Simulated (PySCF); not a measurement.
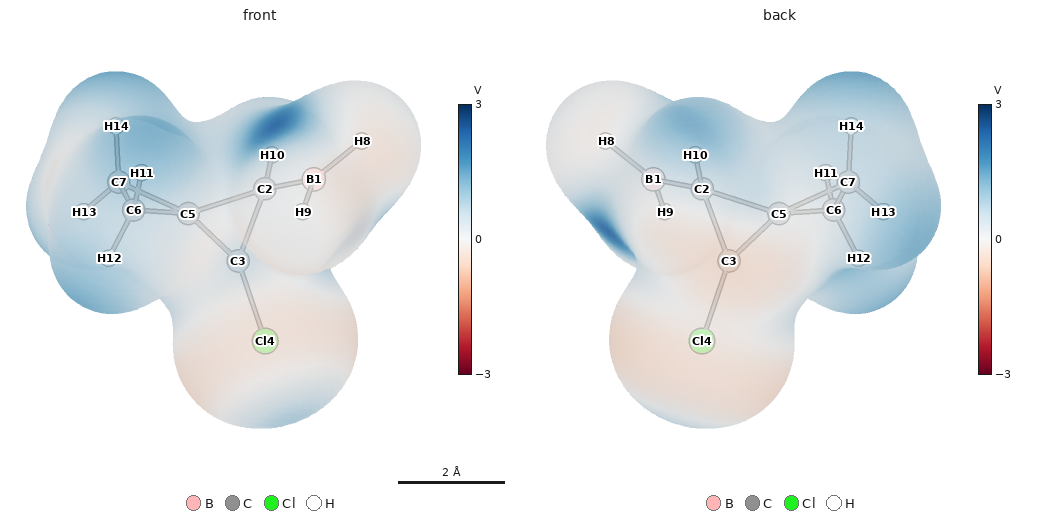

The picture shows: C5H7BCl (doublet). The molecular electrostatic potential painted on the density surface at 0.004 e/bohr³, seen from the front and from behind; the colour scale runs from red (negative) to blue (positive).

Geometry: GFN2-xTB.

Level of theory: PySCF 2.14.0, density-fitted response routines, UKS B3LYP, pcH-1 on B C Cl H, non-relativistic, mean-field spin-orbit, GIAO.

```xyz
14

B     1.9962    0.5516   -0.6878
C     1.0256   -0.5957   -0.3531
C     0.6336   -0.8592    1.0790
Cl    1.3173   -0.2849    2.5150
C    -0.3698   -0.3138    0.2392
C    -1.3536    0.8044    0.2060
C    -1.7558   -0.5860   -0.2148
H     2.8286    0.4058   -1.4947
H     1.8931    1.5665   -0.1148
H     1.0534   -1.4987   -0.9588
H    -1.2298    1.5564   -0.5593
H    -1.7219    1.1872    1.1461
H    -2.3981   -1.1561    0.4410
H    -1.9194   -0.7777   -1.2650
```

Q: Where is the surface potential most negative and most positive?

A: The most negative region (about −0.4 V, or −9 kcal/mol for a unit charge) lies over C3 and Cl4, the most positive (about +2.2 V, or +51 kcal/mol for a unit charge) over B1. Cl4 shows a σ-hole: about +0.9 V, or +21 kcal/mol for a unit charge at the tip opposite its bond, against about −0.3 V, or −7 kcal/mol for a unit charge on its flanks.

The PySCF run behind this (14 atoms in its input) took 53 s on one thread of Arm Neoverse V2, with a peak memory of 0.97 GiB. The host was shared with other jobs, which can slow a run.
